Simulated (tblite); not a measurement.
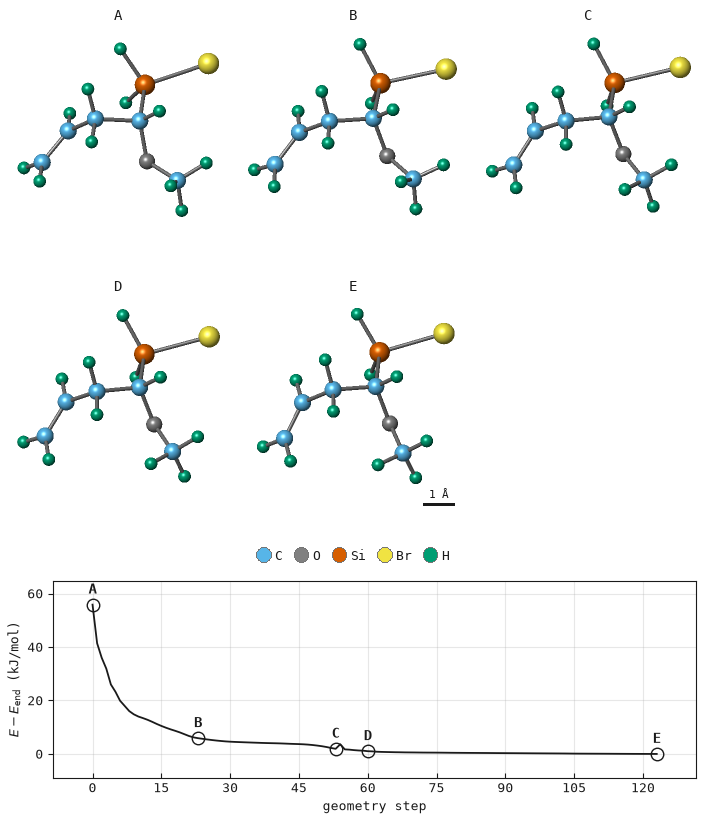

Frames of a relaxation of C$_{5}$H$_{11}$BrOSi, marked on the history of the run. A ball-and-stick model, seen at a tilt.

Level of theory: tblite, GFN2-xTB geometry optimisation, gas phase. 

What happens along the run?

Answer. An H atom moves most after the best rigid fit: 1.08 Å. By element the largest moves are H 1.08 Å, O 0.47 Å, C 0.32 Å, Si 0.21 Å, Br 0.05 Å. Among the contacts that change: C–Si 1.857 → 1.902 Å, C–H 1.124 → 1.097 Å, C–C 1.346 → 1.319 Å, C–H 1.113 → 1.088 Å. Bond angles that change, for instance: O–C–Si 113.2° → 99.4°, C–C–Si 106.2° → 115.0°, H–Si–H 106.7° → 114.9°. Among other motions, groups turn about C–O by about 40°. The energy falls by 55.8 kJ/mol in 123 geometry steps. The run took 2 s on 1 thread of Arm Neoverse N1, with other jobs on the host. From step 0 to 23: an H atom moves most (0.38 Å), energy −50.0 kJ/mol. From step 23 to 53: an H atom moves most (0.48 Å), energy −3.98 kJ/mol. From step 53 to 60: an H atom moves most (0.20 Å), energy −0.89 kJ/mol. From step 60 to 123: an H atom moves most (0.30 Å), energy −1.03 kJ/mol.

| step | E − E(0), kJ/mol |
| --- | --- |
| 0 | 0.00 |
| 1 | -14.45 |
| 2 | -19.87 |
| 3 | -23.94 |
| 4 | -29.86 |
| 5 | -32.59 |
| 6 | -35.93 |
| 7 | -37.87 |
| 8 | -39.81 |
| 9 | -41.03 |
| 10 | -41.86 |
| 16 | -46.03 |
| 22 | -49.64 |
| 28 | -51.00 |
| 34 | -51.54 |
| 40 | -51.86 |
| 46 | -52.24 |
| 52 | -53.61 |
| 58 | -54.55 |
| 64 | -55.12 |
| 69 | -55.27 |
| 75 | -55.35 |
| 81 | -55.44 |
| 87 | -55.51 |
| 93 | -55.57 |
| 99 | -55.64 |
| 105 | -55.72 |
| 111 | -55.76 |
| 117 | -55.82 |
| 123 | -55.85 |
